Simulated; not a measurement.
# Li3B: a trial structure relaxed, part 2 of 3

Where does Li3B go from the start given, anti-LaBr3 type (P6_3/m, No. 176)?

DFT PBE, scalar-relativistic, plane waves, PAW. Earlier steps stand in the parts before.

### Step 4. Relaxing cell and atoms

input.yaml

```yaml
crystal:
  lattice:
    - [6.2357423521, 0.0, 0.0]
    - [-3.1178711761, 5.4003112884, 0.0]
    - [0.0, 0.0, 3.2881275812]
  atoms:
    - { symbol: Li, position: [0.391127097, 0.3111866373, 0.25] }
    - { symbol: Li, position: [0.0799404598, 0.391127097, 0.75] }
    - { symbol: Li, position: [0.6888133627, 0.0799404598, 0.25] }
    - { symbol: Li, position: [0.608872903, 0.6888133627, 0.75] }
    - { symbol: Li, position: [0.9200595402, 0.608872903, 0.25] }
    - { symbol: Li, position: [0.3111866373, 0.9200595402, 0.75] }
    - { symbol: B, position: [0.3333333333, 0.6666666667, 0.25] }
    - { symbol: B, position: [0.6666666667, 0.3333333333, 0.75] }
basis:
  ecutwfc: 420
kpoints:
  mp_grid: { grid: [6, 6, 12] }
hamiltonian:
  xc: pbe
scf:
  occupations: { method: gaussian, width: 0.1 }
output:
  forces: true
  stress: true
  eigenvalues: true
  write_density: true
  write_potential: true
  elf: true
  volumetric_format: npy
relax:
  adjacent_minimum: "off"
  f_tol: 0.01
  max_steps: 80
  cell: { stress_tol: 0.05 }
```

Launch:

```
$ dft run input.yaml --threads 1 --pin off --max-ram 2560MiB --backend cpu --events-out ev --progress --plain --runs-dir out
```

The program printed:

```text
Warning: RAYON_NUM_THREADS=1 ignored (pool sized by the plan → 1); use --threads N
Engine: dft, aarch64-unknown-linux-gnu
Pseudopotentials: kind: paw
Pseudopotential: Li, paw, valence charge 3, recommended cutoff 420 eV (normal), Li.paw
Pseudopotential: B, paw, valence charge 3, recommended cutoff 420 eV (normal), B.paw
Functional definition: PBE
  parameter kappa = 0.804
  parameter beta = 0.06672455060314922
  exchange = pbe_x(kappa = kappa, mu = beta*pi^2/3)
  correlation = pbe_c(beta = beta)
Crystal: 8 atoms, lattice volume = 110.728 Å³
Basis set: ecut = 420 eV, 2183 PW (Γ), exchange–correlation on 90×90×48 points (8 copies of the dense FFT grid, shifted against one another)
Bands: 20, of which v1, the nominal top of the filled ones, is band 12 counted from 1 (11 counted from 0)
Symmetry: 12 space group operations
Space group: P63/m (ITA 176), of the structure as read, at distance tolerance 4.8e-5 Å
k-points: 56 of 432
Non-local potential: Li, projectors of the file, l = 0: 3, l = 1: 2, l = 2: 1
Non-local potential: B, projectors of the file, l = 0: 2, l = 1: 2, l = 2: 1
PAW form: soft (Blöchl's): semilocal exchange-correlation on the pseudo side does not see the compensation charge
PAW one-centre angular grid: Li, 110 points (default); XC on 64 Gauss nodes
PAW one-centre angular grid: B, 110 points (default); XC on 64 Gauss nodes
Initial density: superposition of atomic densities (neutral atoms: chi_scale 0, normalization atom), corrected by the library's trained network
Initial wavefunctions: pseudopotential atomic-orbital guess
Functional: x = pbe(κ = 0.804, μ = 0.2195149727645171), c = pbe(β = 0.06672455060314922)
SCF iter   1: F=—  HF=-1536.794399 eV  |F-HF|=—  |Δ(HF+E_count)|=         —  Δρ=2.47e-3  dr2=2.87e-2  ethr=1.77e-3  ⟨swp⟩=6.3  Hψ=5730  notcnv=0  defer=16
preconditioner: auto → Kerker (q_TF=auto, 2.115 Å⁻¹)  [metal: Δε(μ)=0.033 eV  Ē_g=6.258 eV  σ=0.100 eV  W_gap=0.18  n_scr=14 (ndim 8)  ℏωp=12.2 eV  f_vac=0.000  D(μ)=4.41/eV (n_scr^D=32)]
SCF iter   2: F=—  HF=-1536.791273 eV  |F-HF|=—  |Δ(HF+E_count)|=   3.13e-3  Δρ=1.55e-3  dr2=1.18e-2  ethr=1.19e-4  ⟨swp⟩=1.0  Hψ=1568  notcnv=0  defer=23
SCF iter   3: F=—  HF=-1536.789345 eV  |F-HF|=—  |Δ(HF+E_count)|=   1.93e-3  Δρ=3.57e-4  dr2=4.26e-4  ethr=4.92e-5  ⟨swp⟩=1.5  Hψ=1106  notcnv=0  defer=25
SCF iter   4: F=—  HF=-1536.789260 eV  |F-HF|=—  |Δ(HF+E_count)|=   8.53e-5  Δρ=9.32e-5  dr2=1.90e-5  ethr=1.78e-6  ⟨swp⟩=2.4  Hψ=1260  notcnv=0  defer=25
SCF iter   5: F=—  HF=-1536.789233 eV  |F-HF|=—  |Δ(HF+E_count)|=   2.64e-5  Δρ=2.51e-5  dr2=1.02e-6  ethr=7.93e-8  ⟨swp⟩=1.5  Hψ=1177  notcnv=0  defer=25
SCF iter   6: F=-1536.789234 eV  HF=-1536.789234 eV  |F-HF|=1.53e-8  |Δ(HF+E_count)|=   2.79e-7  Δρ=5.45e-6  dr2=3.29e-8  ethr=4.17e-10  ⟨swp⟩=11.8  Hψ=6578  notcnv=0
SCF 1 converged in 6 iterations: F = -1536.789234 eV  dr2 = 3.29e-8
relax step   1: F+E_penalty+E_count = -1536.78923366 eV  Δ(F+E_penalty+E_count) = +0.000e0 eV  max|allowed force component| = 2.170e-2 eV/Å  Δτ_max = 0.0000 Å  P = +0.292 GPa  Ω = 110.728 Å³  (6 SCF iters, dr2 threshold 1.00e-7 eV, accepted)
Crystal: 8 atoms, lattice volume = 112.121 Å³
Basis set: ecut = 420 eV, 2219 PW (Γ), exchange–correlation on 90×90×48 points (8 copies of the dense FFT grid, shifted against one another)
Initial density: handed on by an earlier stage of this run
Initial wavefunctions: those handed on with the density
iter 1 solved again at ethr=2.83e-5 eV; its pass at ethr=3.10e-3 eV (dr2=6.78e-3 eV) is discarded
SCF iter   1: F=—  HF=-1536.798591 eV  |F-HF|=—  |Δ(HF+E_count)|=         —  Δρ=1.29e-3  dr2=6.62e-3  ethr=2.83e-5  ⟨swp⟩=1.4  Hψ=6225  notcnv=0
preconditioner: auto → Kerker (q_TF=auto, 2.110 Å⁻¹)  [metal: Δε(μ)=0.013 eV  Ē_g=6.285 eV  σ=0.100 eV  W_gap=0.08  n_scr=14 (ndim 8)  ℏωp=12.1 eV  f_vac=0.000  D(μ)=4.15/eV (n_scr^D=32)]
SCF iter   2: F=—  HF=-1536.797648 eV  |F-HF|=—  |Δ(HF+E_count)|=   9.44e-4  Δρ=7.41e-4  dr2=2.38e-3  ethr=2.76e-5  ⟨swp⟩=1.0  Hψ=1120  notcnv=0
SCF iter   3: F=—  HF=-1536.797089 eV  |F-HF|=—  |Δ(HF+E_count)|=   5.59e-4  Δρ=1.22e-4  dr2=5.33e-5  ethr=9.93e-6  ⟨swp⟩=1.2  Hψ=1215  notcnv=0
SCF iter   4: F=—  HF=-1536.797058 eV  |F-HF|=—  |Δ(HF+E_count)|=   3.13e-5  Δρ=3.43e-5  dr2=2.54e-6  ethr=2.22e-7  ⟨swp⟩=2.2  Hψ=1412  notcnv=0
iter 5 did not close the SCF: its close was put off for the readings that it lacked (scf_convergence_deferred on its scf_iter line)
SCF iter   5: F=-1536.797058 eV  HF=-1536.797058 eV  |F-HF|=3.03e-8  |Δ(HF+E_count)|=   3.74e-7  Δρ=8.29e-6  dr2=1.99e-7  ethr=1.06e-8  ⟨swp⟩=1.6  Hψ=1351  notcnv=0
SCF iter   6: F=-1536.797058 eV  HF=-1536.797058 eV  |F-HF|=3.53e-9  |Δ(HF+E_count)|=   3.76e-9  Δρ=2.74e-6  dr2=1.38e-8  ethr=8.30e-10  ⟨swp⟩=5.6  Hψ=5125  notcnv=0
SCF 2 converged in 6 iterations: F = -1536.797058 eV  dr2 = 1.38e-8
relax step   2: F+E_penalty+E_count = -1536.79705753 eV  Δ(F+E_penalty+E_count) = -7.824e-3 eV  max|allowed force component| = 3.436e-2 eV/Å  Δτ_max = 0.0183 Å  P = +0.141 GPa  Ω = 112.121 Å³  energy of the carried Pulay correction = -2.984e-4 eV  (6 SCF iters, dr2 threshold 8.00e-7 eV, accepted)
Crystal: 8 atoms, lattice volume = 112.719 Å³
Basis set: ecut = 420 eV, 2213 PW (Γ), exchange–correlation on 90×90×48 points (8 copies of the dense FFT grid, shifted against one another)
iter 1 solved again at ethr=1.47e-5 eV; its pass at ethr=3.10e-3 eV (dr2=3.52e-3 eV) is discarded
SCF iter   1: F=—  HF=-1536.802722 eV  |F-HF|=—  |Δ(HF+E_count)|=         —  Δρ=9.05e-4  dr2=3.38e-3  ethr=1.47e-5  ⟨swp⟩=1.8  Hψ=6472  notcnv=0
preconditioner: auto → Kerker (q_TF=auto, 2.108 Å⁻¹)  [metal: Δε(μ)=0.014 eV  Ē_g=6.247 eV  σ=0.100 eV  W_gap=0.08  n_scr=14 (ndim 8)  ℏωp=12.1 eV  f_vac=0.000  D(μ)=3.87/eV (n_scr^D=32)]
SCF iter   2: F=—  HF=-1536.802205 eV  |F-HF|=—  |Δ(HF+E_count)|=   5.17e-4  Δρ=4.90e-4  dr2=1.13e-3  ethr=1.41e-5  ⟨swp⟩=1.0  Hψ=1120  notcnv=0
SCF iter   3: F=—  HF=-1536.801959 eV  |F-HF|=—  |Δ(HF+E_count)|=   2.46e-4  Δρ=8.64e-5  dr2=2.73e-5  ethr=4.73e-6  ⟨swp⟩=1.4  Hψ=1258  notcnv=0
SCF iter   4: F=—  HF=-1536.801941 eV  |F-HF|=—  |Δ(HF+E_count)|=   1.77e-5  Δρ=1.74e-5  dr2=9.10e-7  ethr=1.14e-7  ⟨swp⟩=2.4  Hψ=1437  notcnv=0
iter 5 did not close the SCF: its close was put off for the readings that it lacked (scf_convergence_deferred on its scf_iter line)
SCF iter   5: F=-1536.801941 eV  HF=-1536.801941 eV  |F-HF|=1.62e-9  |Δ(HF+E_count)|=   1.46e-7  Δρ=6.01e-6  dr2=8.54e-8  ethr=3.79e-9  ⟨swp⟩=1.7  Hψ=1364  notcnv=0
SCF iter   6: F=-1536.801941 eV  HF=-1536.801941 eV  |F-HF|=8.29e-10  |Δ(HF+E_count)|=   6.09e-9  Δρ=1.56e-6  dr2=4.65e-9  ethr=3.56e-10  ⟨swp⟩=5.5  Hψ=5338  notcnv=0
SCF 3 converged in 6 iterations: F = -1536.801941 eV  dr2 = 4.65e-9
relax step   3: F+E_penalty+E_count = -1536.80194131 eV  Δ(F+E_penalty+E_count) = -4.884e-3 eV  max|allowed force component| = 2.261e-2 eV/Å  Δτ_max = 0.0081 Å  P = -0.150 GPa  Ω = 112.719 Å³  energy of the carried Pulay correction = -4.253e-4 eV  (6 SCF iters, dr2 threshold 7.67e-7 eV, accepted)
Crystal: 8 atoms, lattice volume = 112.062 Å³
iter 1 solved again at ethr=3.01e-6 eV; its pass at ethr=3.10e-3 eV (dr2=7.23e-4 eV) is discarded
SCF iter   1: F=—  HF=-1536.804200 eV  |F-HF|=—  |Δ(HF+E_count)|=         —  Δρ=6.32e-4  dr2=6.94e-4  ethr=3.01e-6  ⟨swp⟩=1.6  Hψ=6463  notcnv=0
preconditioner: auto → Kerker (q_TF=auto, 2.110 Å⁻¹)  [metal: Δε(μ)=0.017 eV  Ē_g=6.274 eV  σ=0.100 eV  W_gap=0.09  n_scr=14 (ndim 8)  ℏωp=12.2 eV  f_vac=0.000  D(μ)=3.80/eV (n_scr^D=32)]
SCF iter   2: F=—  HF=-1536.804126 eV  |F-HF|=—  |Δ(HF+E_count)|=   7.39e-5  Δρ=3.47e-4  dr2=2.25e-4  ethr=2.89e-6  ⟨swp⟩=1.0  Hψ=1120  notcnv=0
SCF iter   3: F=—  HF=-1536.804090 eV  |F-HF|=—  |Δ(HF+E_count)|=   3.61e-5  Δρ=3.69e-5  dr2=4.27e-6  ethr=9.39e-7  ⟨swp⟩=1.1  Hψ=1153  notcnv=0
SCF iter   4: F=—  HF=-1536.804091 eV  |F-HF|=—  |Δ(HF+E_count)|=   1.43e-6  Δρ=1.06e-5  dr2=3.19e-7  ethr=1.78e-8  ⟨swp⟩=2.5  Hψ=1428  notcnv=0
iter 5 did not close the SCF: its close was put off for the readings that it lacked (scf_convergence_deferred on its scf_iter line)
SCF iter   5: F=-1536.804091 eV  HF=-1536.804091 eV  |F-HF|=6.06e-9  |Δ(HF+E_count)|=   6.13e-8  Δρ=2.82e-6  dr2=1.79e-8  ethr=1.33e-9  ⟨swp⟩=2.1  Hψ=1793  notcnv=0
SCF iter   6: F=-1536.804091 eV  HF=-1536.804091 eV  |F-HF|=7.25e-10  |Δ(HF+E_count)|=   3.78e-9  Δρ=1.24e-6  dr2=2.62e-9  ethr=7.45e-11  ⟨swp⟩=4.3  Hψ=5014  notcnv=0
SCF 4 converged in 6 iterations: F = -1536.804091 eV  dr2 = 2.62e-9
relax step   4: F+E_penalty+E_count = -1536.80409117 eV  Δ(F+E_penalty+E_count) = -2.150e-3 eV  max|allowed force component| = 1.090e-2 eV/Å  Δτ_max = 0.0132 Å  P = -0.081 GPa  Ω = 112.062 Å³  energy of the carried Pulay correction = -2.858e-4 eV  (6 SCF iters, dr2 threshold 9.69e-8 eV, accepted)
Crystal: 8 atoms, lattice volume = 111.446 Å³
Basis set: ecut = 420 eV, 2201 PW (Γ), exchange–correlation on 90×90×48 points (8 copies of the dense FFT grid, shifted against one another)
iter 1 solved again at ethr=9.47e-7 eV; its pass at ethr=3.10e-3 eV (dr2=2.27e-4 eV) is discarded
SCF iter   1: F=—  HF=-1536.804621 eV  |F-HF|=—  |Δ(HF+E_count)|=         —  Δρ=2.58e-4  dr2=2.42e-4  ethr=9.47e-7  ⟨swp⟩=2.1  Hψ=6536  notcnv=0
preconditioner: auto → Kerker (q_TF=auto, 2.112 Å⁻¹)  [metal: Δε(μ)=0.017 eV  Ē_g=6.290 eV  σ=0.100 eV  W_gap=0.10  n_scr=14 (ndim 8)  ℏωp=12.2 eV  f_vac=0.000  D(μ)=3.78/eV (n_scr^D=32)]
SCF iter   2: F=—  HF=-1536.804587 eV  |F-HF|=—  |Δ(HF+E_count)|=   3.41e-5  Δρ=1.46e-4  dr2=8.53e-5  ethr=9.47e-7  ⟨swp⟩=1.0  Hψ=1120  notcnv=0
SCF iter   3: F=—  HF=-1536.804569 eV  |F-HF|=—  |Δ(HF+E_count)|=   1.83e-5  Δρ=2.36e-5  dr2=1.98e-6  ethr=3.55e-7  ⟨swp⟩=1.1  Hψ=1153  notcnv=0
SCF iter   4: F=—  HF=-1536.804568 eV  |F-HF|=—  |Δ(HF+E_count)|=   3.83e-7  Δρ=5.62e-6  dr2=6.24e-8  ethr=8.26e-9  ⟨swp⟩=2.3  Hψ=1388  notcnv=0
iter 5 did not close the SCF: its close was put off for the readings that it lacked (scf_convergence_deferred on its scf_iter line)
SCF iter   5: F=-1536.804568 eV  HF=-1536.804568 eV  |F-HF|=4.13e-10  |Δ(HF+E_count)|=   5.55e-9  Δρ=1.44e-6  dr2=5.29e-9  ethr=2.60e-10  ⟨swp⟩=2.4  Hψ=1440  notcnv=0
SCF iter   6: F=-1536.804568 eV  HF=-1536.804568 eV  |F-HF|=4.12e-11  |Δ(HF+E_count)|=  6.64e-11  Δρ=4.75e-7  dr2=4.68e-10  ethr=2.21e-11  ⟨swp⟩=4.8  Hψ=4669  notcnv=0
SCF 5 converged in 6 iterations: F = -1536.804568 eV  dr2 = 4.68e-10
relax step   5: F+E_penalty+E_count = -1536.80456832 eV  Δ(F+E_penalty+E_count) = -4.771e-4 eV  max|allowed force component| = 2.581e-3 eV/Å  Δτ_max = 0.0059 Å  P = +0.015 GPa  Ω = 111.446 Å³  energy of the carried Pulay correction = -1.542e-4 eV  (6 SCF iters, dr2 threshold 2.46e-8 eV, accepted)
Initial wavefunctions: pseudopotential atomic-orbital guess (no wavefunctions were taken with the density)
iter 1 solved again at ethr=5.66e-9 eV; its pass at ethr=3.10e-3 eV (dr2=1.36e-6 eV) is discarded
SCF iter   1: F=—  HF=-1536.804771 eV  |F-HF|=—  |Δ(HF+E_count)|=         —  Δρ=1.46e-4  dr2=6.89e-7  ethr=5.66e-9  ⟨swp⟩=2.8  Hψ=8345  notcnv=0
preconditioner: auto → Kerker (q_TF=auto, 2.112 Å⁻¹)  [metal: Δε(μ)=0.018 eV  Ē_g=6.293 eV  σ=0.100 eV  W_gap=0.10  n_scr=14 (ndim 8)  ℏωp=12.2 eV  f_vac=0.000  D(μ)=3.78/eV (n_scr^D=32)]
SCF iter   2: F=—  HF=-1536.804926 eV  |F-HF|=—  |Δ(HF+E_count)|=   1.55e-4  Δρ=7.43e-5  dr2=1.83e-7  ethr=2.87e-9  ⟨swp⟩=3.0  Hψ=1833  notcnv=0
SCF iter   3: F=—  HF=-1536.804974 eV  |F-HF|=—  |Δ(HF+E_count)|=   4.73e-5  Δρ=1.52e-6  dr2=1.33e-9  ethr=7.62e-10  ⟨swp⟩=2.0  Hψ=1808  notcnv=0
SCF iter   4: F=—  HF=-1536.804974 eV  |F-HF|=—  |Δ(HF+E_count)|=   2.02e-9  Δρ=5.21e-7  dr2=3.16e-10  ethr=5.53e-12  ⟨swp⟩=2.4  Hψ=1539  notcnv=0
iter 5 did not close the SCF: its close was put off for the readings that it lacked (scf_convergence_deferred on its scf_iter line)
SCF iter   5: F=-1536.804974 eV  HF=-1536.804974 eV  |F-HF|=3.18e-12  |Δ(HF+E_count)|=  3.62e-10  Δρ=1.20e-7  dr2=4.56e-11  ethr=1.32e-12  ⟨swp⟩=2.4  Hψ=1475  notcnv=0
SCF iter   6: F=-1536.804974 eV  HF=-1536.804974 eV  |F-HF|=1.36e-12  |Δ(HF+E_count)|=  1.11e-11  Δρ=3.97e-8  dr2=5.21e-12  ethr=1.00e-12  ⟨swp⟩=3.6  Hψ=3670  notcnv=0
SCF 6 converged in 6 iterations: F = -1536.804974 eV  dr2 = 5.21e-12
relax step   6: F+E_penalty+E_count = -1536.80497384 eV  Δ(F+E_penalty+E_count) = -4.055e-4 eV  max|allowed force component| = 2.578e-3 eV/Å  Δτ_max = 0.0000 Å  P = +0.019 GPa  Ω = 111.446 Å³  stress off target by 3.20e-2 GPa  SCF on the basis re-selected at this cell (its energy is not comparable with the rows above)  (6 SCF iters)
basis re-selected at this cell: Δ(F+E_penalty+E_count) = -4.055e-4 eV, ΔP = +0.005 GPa vs the last step (what re-selecting the basis moved, of the pressure what is left beyond the Pulay correction that the steps carried, after the strain that the cell walked since its last selection, with what the two solves' SCF thresholds leave and, on support functions, any second-order correction that the steps lacked; it is no measure of the basis error at this ecutwfc). This SCF's stress stands 3.20e-2 GPa from its target on what of the cell is left free (relax.cell.stress_tol is 5.00e-2 GPa) and its largest allowed force component is 2.58e-3 eV/Å (relax.f_tol is 1.00e-2 eV/Å): within both
SCF converged after 6 iterations
Free energy (F): -1536.804974 eV
Harris-Foulkes:  -1536.804974 eV  (|F-HF|=1.36e-12)
Internal energy: -1536.786062 eV  (E = F + TS)
E sigma→0 (E₀):  -1536.795518 eV
Entropy (-TS):   -0.018912 eV (-2.364 meV/atom)
Fermi energy:    2.173075 eV
--- Per-component energies (eV) ---
  E_band       = -523.484252
  E_kinetic    = 214.582136
  E_local      = -858.558814  (includes V_loc(G=0)·N_el)
  E_nonlocal   = -171.685980
  E_hartree    = 262.571509
  E_xc         = -122.942305
  E_vxc        = -151.794682  (∫ρ·V_xc dr)
  E_paw        = -283.194791  (= ΣΔE_a)
  E_vpaw       = -81.170061  (= ΣTr[D̂ρ^β])
  E_aug_tail   = 0.000104  (compensation charges beyond the density's cutoff)
  E_ewald      = -577.557921
  E_smearing   = -0.018912  (= −TS)
  E_closure    = -0.000000  (closes the sum)
  Σ components = -1536.804974   (vs F -1536.804974, Δ=0.00e0)
--- Forces (eV/Å), atoms counted from 1 ---
  atom   1  Li    -0.00053686    -0.00257752     0.00000000
  atom   2  Li     0.00196377    -0.00175369     0.00000000
  atom   3  Li     0.00250063     0.00082383     0.00000000
  atom   4  Li     0.00053686     0.00257752     0.00000000
  atom   5  Li    -0.00196377     0.00175369     0.00000000
  atom   6  Li    -0.00250063    -0.00082383     0.00000000
  atom   7  B      0.00000000     0.00000000     0.00000000
  atom   8  B     -0.00000000    -0.00000000     0.00000000
  max |Σ_I F_I| component: 1.43e-17 eV/Å
--- Stress (GPa, compression-positive) ---
        0.013041       0.000000       0.000000
       -0.000000       0.013041      -0.000000
        0.000000      -0.000000       0.031978
  P = ⅓ Tr σ = 0.0194 GPa (0.194 kbar)
--- Band table (eV; the first three rows and the last of 56) ---
  k-point 0: bands = ["-43.1409", "-43.1002", "-43.1002", "-43.0897", "-43.0897", "-43.0759", "-4.6567", "-3.4373", "0.4508", "0.4508", "1.7340", "1.7959", "1.7959", "3.4763", "4.8665", "6.6328", "6.6328", "8.9881", "9.7804", "9.7804"]
  k-point 1: bands = ["-43.1397", "-43.0999", "-43.0999", "-43.0898", "-43.0898", "-43.0768", "-4.6027", "-3.3894", "0.4943", "0.4943", "1.8151", "1.8178", "1.8178", "3.1146", "4.5231", "6.5963", "6.5963", "9.4205", "9.6762", "9.6762"]
  k-point 2: bands = ["-43.1361", "-43.0990", "-43.0990", "-43.0899", "-43.0899", "-43.0797", "-4.4421", "-3.2539", "0.6218", "0.6218", "1.8729", "1.8729", "2.0566", "2.3069", "3.7170", "6.4887", "6.4887", "9.2426", "9.2426", "9.4994"]
  k-point 55: bands = ["-43.1060", "-43.1060", "-43.0934", "-43.0934", "-43.0932", "-43.0932", "-3.0113", "-3.0113", "0.0318", "0.0318", "1.3156", "1.3156", "2.4227", "2.4227", "4.9981", "4.9981", "6.3370", "6.3370", "8.6764", "8.6764"]
--- Relaxed structure (5 steps of the walk, 5 accepted, 1 SCFs on fresh bases) ---
  F+E_penalty+E_count = -1536.80497384 eV   max|allowed force component| = 2.578e-3 eV/Å   (the final SCF, on the basis selected at the relaxed cell)
  cell:  # Å, volume = 111.4455 Å³
    - [6.131570648497298, 2.8385174438885213e-11, 0.0]
    - [-3.065785324273232, 5.310095946683492, 0.0]
    - [0.0, 0.0, 3.4228559305434976]
  atoms:
    - { symbol: Li, position: [0.39141597858400434, 0.3090814983841766, 0.24999999999999994] }
    - { symbol: Li, position: [0.08233448019982785, 0.3914159785840043, 0.7499999999999999] }
    - { symbol: Li, position: [0.6909185016158235, 0.08233448019982784, 0.24999999999999994] }
    - { symbol: Li, position: [0.6085840214159957, 0.6909185016158234, 0.7499999999999999] }
    - { symbol: Li, position: [0.9176655198001722, 0.6085840214159955, 0.24999999999999994] }
    - { symbol: Li, position: [0.3090814983841765, 0.9176655198001719, 0.7499999999999999] }
    - { symbol: B, position: [0.3333333333333333, 0.6666666666666666, 0.24999999999999994] }
    - { symbol: B, position: [0.6666666666666669, 0.33333333333333337, 0.7499999999999999] }
```

It took 44 s on 1 thread of Arm Neoverse V2, shared host; peak memory 0.41 GiB.

The steps of the relaxation:

| step | energy from step 1 (eV/cell) | largest force component (eV/Å) | pressure (GPa) | volume (Å³) |
| --- | --- | --- | --- | --- |
| 1 | 0.0000 | 0.0217 | 0.29 | 110.73 |
| 2 | -0.0078 | 0.0344 | 0.14 | 112.12 |
| 3 | -0.0127 | 0.0226 | -0.15 | 112.72 |
| 4 | -0.0149 | 0.0109 | -0.08 | 112.06 |
| 5 | -0.0153 | 0.0026 | 0.01 | 111.45 |
| 6 | -0.0157 | 0.0026 | 0.02 | 111.45 |

Step 1 is the start. Step 6 repeats the geometry before it on a plane-wave basis chosen anew for that cell, so its energy need not be comparable with the rows above.

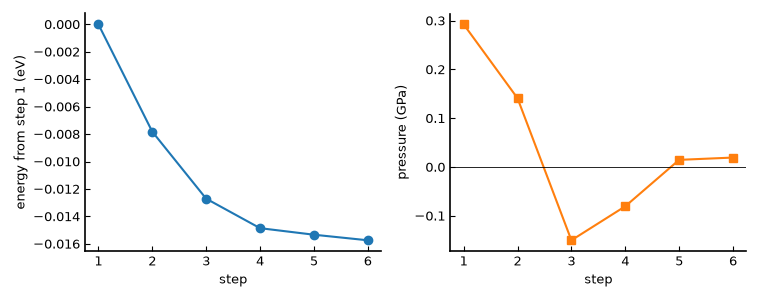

Energy and pressure along the relaxation.

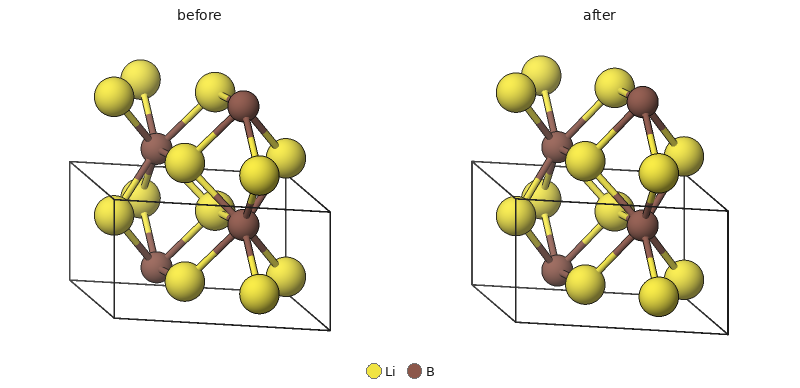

Before and after, at one scale.

|  | before | after | change |
| --- | --- | --- | --- |
| a (Å) | 6.236 | 6.132 | -1.7 % |
| b (Å) | 6.236 | 6.132 | -1.7 % |
| c (Å) | 3.288 | 3.423 | +4.1 % |
| volume (Å³/atom) | 13.84 | 13.93 | +0.6 % |
| shortest distance (Å) | 2.332 | 2.356 | +1.0 % |
| space group (0.01 Å) | P6_3/m | P6_3/m | same |

The run keeps the 12 symmetry operations of the start, so it could not have lowered the symmetry.

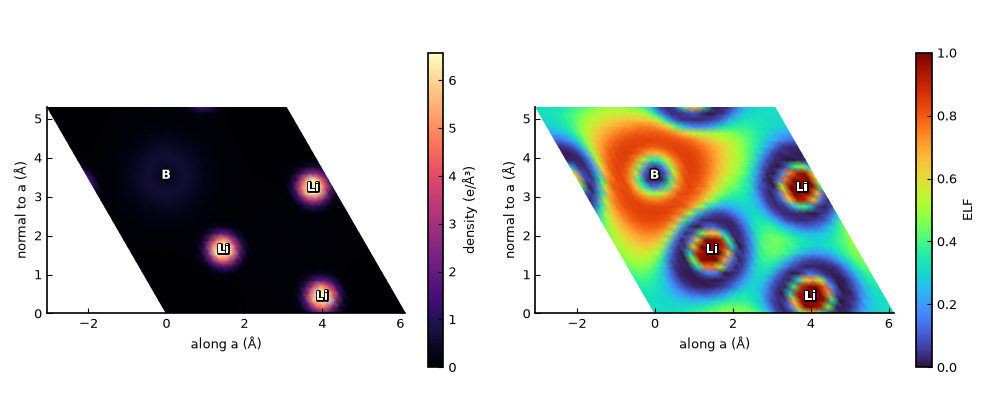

Density (left) and ELF (right) in a lattice plane of the grid's cell (edges 6.13 and 6.13 Å, at 0.250 of the third edge), which holds Li and B. Only atoms in the plane are labelled; the density scale stops at 6.57 e/Å³. Both are smooth fields of the valence electrons: close to the nuclei they are not physical.

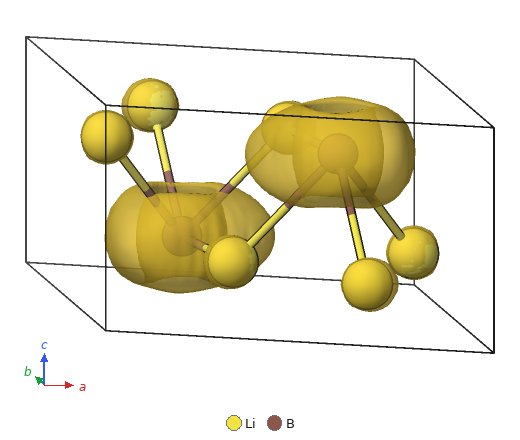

Surface of ELF = 0.78, drawn in one cell.

The highest ELF values outside the cores: 0.85 beside B, off the lines to its neighbours, 1.0 Å from B; 0.84 on the B–Li line, 0.9 Å from B.

(Continued in part 3 of 3.)
